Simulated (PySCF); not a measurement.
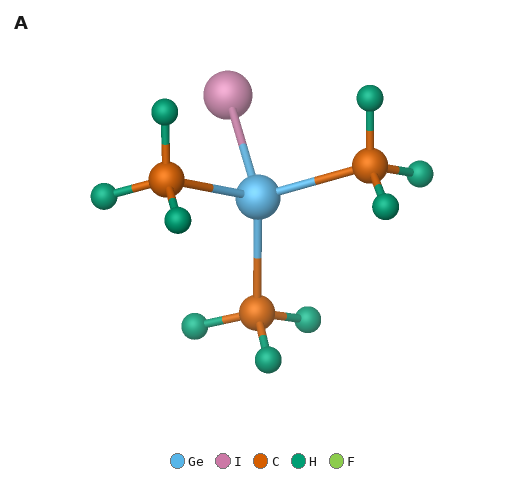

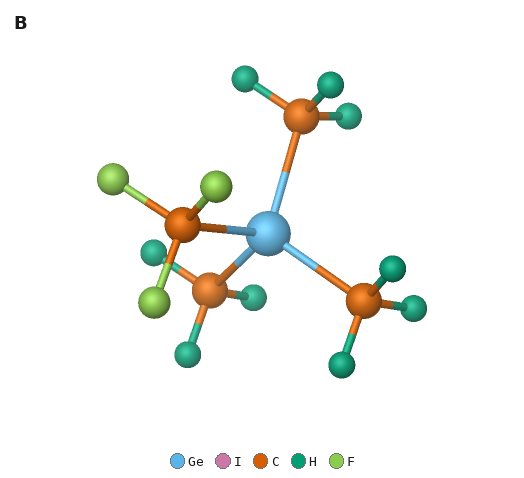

Two related species, optimised with PBE0-D3(BJ)/def2-SVP; properties computed with PySCF 2.14.0. Both: charge 0, singlet.

> Identify both.

A is GeIMe3, B is Ge(CF3)Me3.

Compare them. With PBE0/def2-SVPD, core potentials on I: dipole moment (D), HOMO–LUMO gap (eV), HOMO energy (Kohn–Sham orbital) (eV), lowest vertical singlet excitation (eV), mean static polarisability (bohr³). With PBE0-D3(BJ)/def2-SVP: mean Ge–C length (Å).

```
                               quantity      A      B
                      dipole moment (D)   2.96   2.99
                     HOMO–LUMO gap (eV)   6.82   8.95
   HOMO energy (Kohn–Sham orbital) (eV)  −7.14  −8.68
lowest vertical singlet excitation (eV)   5.47   7.96
     mean static polarisability (bohr³)  104.9   81.2
                   mean Ge–C length (Å)  1.947  1.960
```

Each is one conformer, and no frequency run is at hand to confirm it as a minimum.

Wall times with 14 to 17 atoms in the input: TDDFT PBE0/def2-SVPD (2 runs), 2.1 to 3.5 min each; PBE0-D3(BJ)/def2-SVP geometry optimisation (2 runs), 2.5 to 3.9 min each. They ran on one thread of Arm Neoverse V1 or Intel Xeon at 2.5 GHz. This isn't a like-for-like benchmark. The hosts were shared with other jobs, which can slow a run.
